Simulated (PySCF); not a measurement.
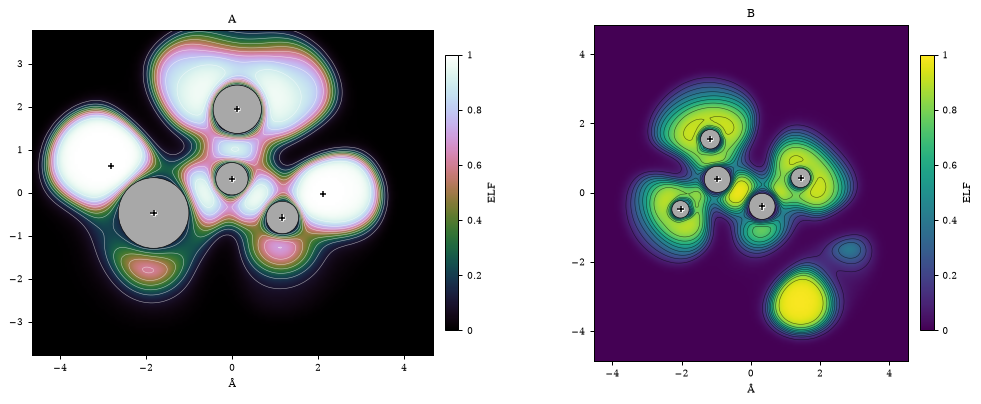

The ELF of 2 systems, each on a plane through atoms (crosses mark nuclei in the plane; grey discs cover the cores).

Method: PySCF, CAM-B3LYP/def2-SVPD, SCF density, gas phase.

System 1: C₅H₉FO₂, the plane of atoms O7, C6 and F8. Geometry: GFN2-xTB.

```yaml
atoms:
  - { symbol: C, position_ang: [-2.0838, 0.1755, 0.8784] }
  - { symbol: C, position_ang: [-1.2884, 0.1887, -0.4197] }
  - { symbol: C, position_ang: [0.2243, 0.2652, -0.1390] }
  - { symbol: O, position_ang: [0.6216, -0.9337, 0.4701] }
  - { symbol: C, position_ang: [1.9268, -0.9199, 1.0019] }
  - { symbol: C, position_ang: [0.9472, 0.5065, -1.4400] }
  - { symbol: O, position_ang: [1.6479, -0.1920, -2.0776] }
  - { symbol: F, position_ang: [0.6803, 1.7758, -1.8893] }
  - { symbol: H, position_ang: [-1.7594, -0.6531, 1.5016] }
  - { symbol: H, position_ang: [-1.9429, 1.1041, 1.4272] }
  - { symbol: H, position_ang: [-3.1427, 0.0587, 0.6640] }
  - { symbol: H, position_ang: [-1.4744, -0.7310, -0.9756] }
  - { symbol: H, position_ang: [-1.5809, 1.0402, -1.0358] }
  - { symbol: H, position_ang: [0.4311, 1.1287, 0.5197] }
  - { symbol: H, position_ang: [2.6841, -0.8080, 0.2210] }
  - { symbol: H, position_ang: [2.0577, -1.8802, 1.4951] }
  - { symbol: H, position_ang: [2.0446, -0.1135, 1.7363] }
```

System 2: C₂H₆GeS₂ (SMILES C[C](=S)[GeH2][SH]), the plane of atoms C1, C2 and S3. Geometry: GFN2-xTB.

```csv
atom,x (Å),y (Å),z (Å)
C,-1.5248,-0.7119,-0.0121
C,-0.6173,0.3292,-0.5440
S,-0.8465,1.0562,-1.9740
Ge,0.9907,0.8299,0.5138
S,2.4511,-0.8277,0.5106
H,-0.9588,-1.6309,0.1631
H,-1.9145,-0.3920,0.9573
H,-2.3504,-0.9150,-0.6915
H,1.5839,2.0704,-0.1040
H,0.6591,1.0684,1.9682
H,2.5328,-0.8739,-0.8134
```

Which map belongs to which system?

Panel A is system 2, C₂H₆GeS₂: the plane holds C, S, Ge and H. C–C (1.48 Å): the ELF peaks at about 0.95 between the atoms (localised, covalent bonding). Panel B is system 1, C₅H₉FO₂: the plane holds C, O and F. C–O (1.18 Å): the ELF peaks at about 0.85 between the atoms (a multiple bond).

Of two timed runs behind this (TDDFT CAM-B3LYP/def2-SVPD; inputs of 11 to 17 atoms), the shorter took 30 s of wall time and the longer 71 s, on one thread of Arm Neoverse V1 or Arm Neoverse V2. The hosts were shared with other jobs, which can slow a run.
